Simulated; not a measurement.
## Electronic structure of C$_{3}$H$_{2}$Al (charge −1) in real space

```xyz
6

C    -1.9466   -0.3931   -0.4159
C    -1.8075    0.6585    0.2980
C    -1.4716   -1.5926   -1.0199
Al    0.0020   -0.4787    0.1763
H    -1.3673   -1.6026   -2.1140
H    -1.8595   -2.5445   -0.6307
```

Geometry: PBE0-D3(BJ)/def2-SVPD.

Method: isolated molecule in a Gaussian basis; Kohn-Sham density functional theory, functional PBE0.

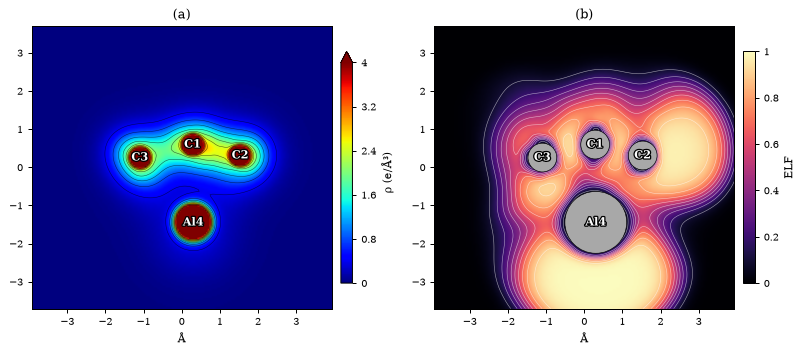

Figure 1. (a) total electron density; (b) ELF on the plane of atoms C1, Al4 and C3. Grey discs cover the atomic cores in the ELF map.

Question: Interpret the plot.

Answer:
- The plane passes through C and Al nuclei.
- C–C (1.28 Å): ρ at the midpoint is about 2.5 e/Å³; the ELF peaks at about 0.85 between the atoms; a short, multiple covalent bond.
- C–Al (2.04 Å): ρ is about 0.47 e/Å³ halfway; the ELF peaks at about 0.65 in the valence shell of C, 0.7 Å from its nucleus, and is about 0.40 at the midpoint.
- C–C (1.42 Å): the density is about 1.9 e/Å³ at the midpoint; the ELF peaks at about 0.90 between the atoms: localised, covalent bonding.
- C–Al (2.14 Å): ρ is about 0.49 e/Å³ halfway; the ELF peaks at about 0.75 in the valence shell of C, 0.8 Å from its nucleus, and is about 0.65 at the midpoint.
- C–Al (2.20 Å): ρ is about 0.45 e/Å³ halfway; the ELF peaks at about 0.85 in the valence shell of C, 0.7 Å from its nucleus, and is about 0.65 at the midpoint.
- The ELF also peaks beside C2, away from the bonds: lone-pair regions.

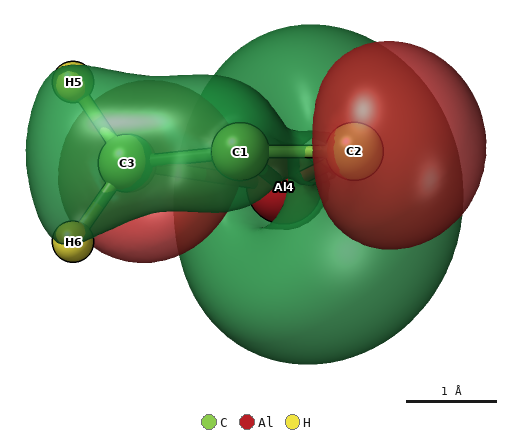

Figure 2. The HOMO at ±0.08 Å⁻³ᐟ² (green and red are the two phases), seen from one side.

Question: Where does this orbital lie, and at what energy?

Answer: It lies mainly on Al4 (about 55 %), C2 (about 20 %), C3 (about 15 %) and C1 (about 5 %). Its energy is −0.88 eV.

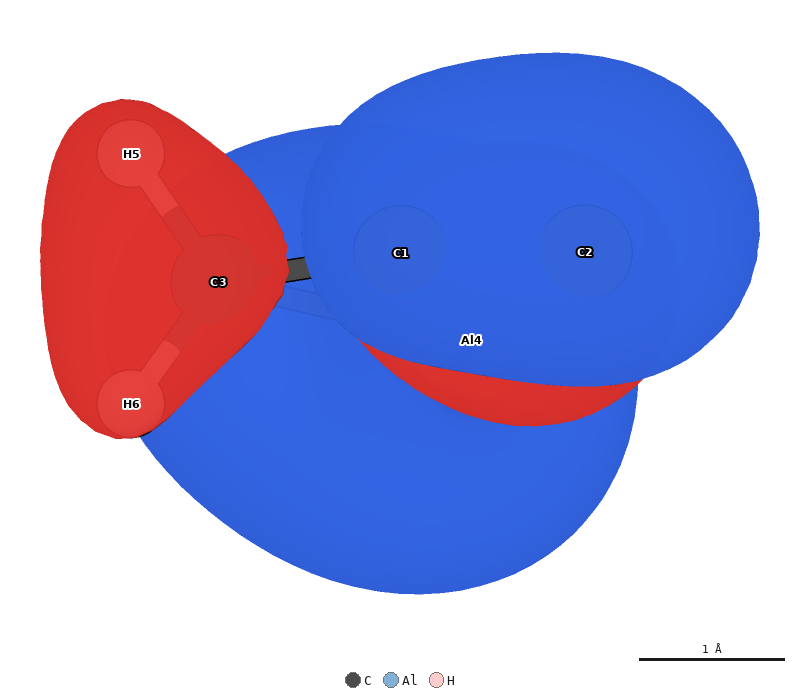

Figure 3. The HOMO−1 at ±0.08 Å⁻³ᐟ² (red and blue are the two phases), seen from one side.

Question: Describe this orbital and give its energy.

Answer: It lies mainly on Al4 (about 35 %), C2 (about 25 %), C1 (about 15 %) and C3 (about 15 %). Its energy is −1.39 eV.

Timing: the run behind this (6 atoms in its input) took 6 s on one thread of Arm Neoverse V1. The command was `dft run input.yaml --threads 1 --pin off --max-ram 2610MiB --events-out events.jsonl --progress --plain --runs-dir runs`. The host was shared, so the time is rough. The program was a development build.
